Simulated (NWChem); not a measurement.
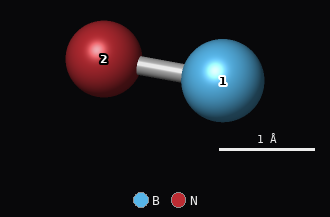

The structure as given in the input (ball-and-stick view, seen at a tilt; atoms are numbered from 1 in the order of the input). Bond lengths as drawn: B–N 1.32 Å.

## Single-point calculation of BN (charge +1)

System: BN (boron nitride), charge +1, multiplicity 2.
Method: MP2/cc-pVTZ, UHF (NWChem 7.3.0).

The geometry is that of the parent species in another charge or spin state. The geometry comes from this level: PBE0-D4/def2-TZVP.

**The input**
```python
from ase import Atoms
from ase.calculators.nwchem import NWChem

mol = Atoms(['B', 'N'], positions=[
    [-0.000000, -0.000000, -0.023520],
    [0.000000, 0.000000, 1.291950],
])

calc = NWChem(
    label='bn',
    theory='mp2',
    memory='2200 mb',
    basis='cc-pVTZ',
    basispar='spherical bse',
    charge=1,
    scf={'nopen': '1', 'uhf': None, 'thresh': '1e-08', 'maxiter': '80'},
    mp2={'freeze': 'core 2', 'tight': None},
    task='energy',
)
mol.calc = calc

e = mol.get_potential_energy()
print(f"E = {e:.6f} eV")
```

**File bn.nwi**
```
title "bn"

permanent_dir bn

scratch_dir bn

start bn

geometry units angstrom nocenter noautosym noautoz
  B  -0.0000000000000000e+00 -0.0000000000000000e+00 -2.3519999999999999e-02
  N  0.0000000000000000e+00 0.0000000000000000e+00 1.2919499999999999e+00
end

charge 1

memory 2200 mb

basis spherical bse noprint
   * library cc-pVTZ
end

scf
  nopen 1
  uhf
  thresh 1e-08
  maxiter 80
end
mp2
  freeze core 2
  tight
end

task mp2 energy
```

Run on 1 thread of Intel Xeon @ 2.90GHz (Ice Lake), 32 GiB of memory available, shared host.

Run as:
```bash
export ASE_NWCHEM_COMMAND="nwchem PREFIX.nwi > PREFIX.nwo"
python run.py
```

**The program's output**
```
E = -2143.569239 eV
```

**Key numbers**

```tsv
quantity	value
outcome	converged
total energy	−78.774717 hartree
SCF energy	−78.622223 hartree
correlation energy	−0.152494 hartree
basis functions	60
⟨S²⟩	1.858
wall time	15 s
peak memory	0.11 GiB
```

⟨S²⟩ is 1.86 against 0.75 for a pure state: the solution is spin-contaminated.
